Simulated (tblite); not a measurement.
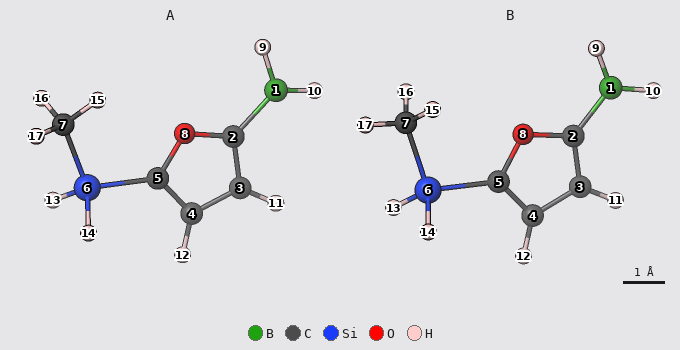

Two geometries of C5H9BOSi, drawn at one scale. One is the start of a relaxation, the other its converged end. A ball-and-stick model, seen at a tilt.

Method: GFN2-xTB geometry optimisation, gas phase in tblite 0.8.0. 

Question: Which one is relaxed?

Answer: Structure B is the relaxed one. The largest move after the best rigid fit is that of H16, 0.63 Å. Largest moves by element: H 0.63 Å, B 0.16 Å, Si 0.12 Å, C 0.11 Å, O 0.04 Å. Near-neighbour distances that change, for instance: C2–O8 1.302 → 1.362 Å, B1–C2 1.564 → 1.519 Å, C5–Si6 1.845 → 1.880 Å, Si6–C7 1.862 → 1.893 Å. Bond angles that change, for instance: Si6–C5–O8 123.4° → 118.1°, H9–B1–H10 116.3° → 121.3°, B1–C2–C3 127.5° → 131.4°. Among other motions, torsion angles change about Si6–C7 by about 35°. The energy falls by 34.6 kJ/mol in 96 geometry steps.

The GFN2-xTB geometry optimisation behind this (17 atoms in its input) needed 1.1 s of wall time on one thread of Arm Neoverse N1, with a peak memory of 0.18 GiB. The host was shared with other jobs.
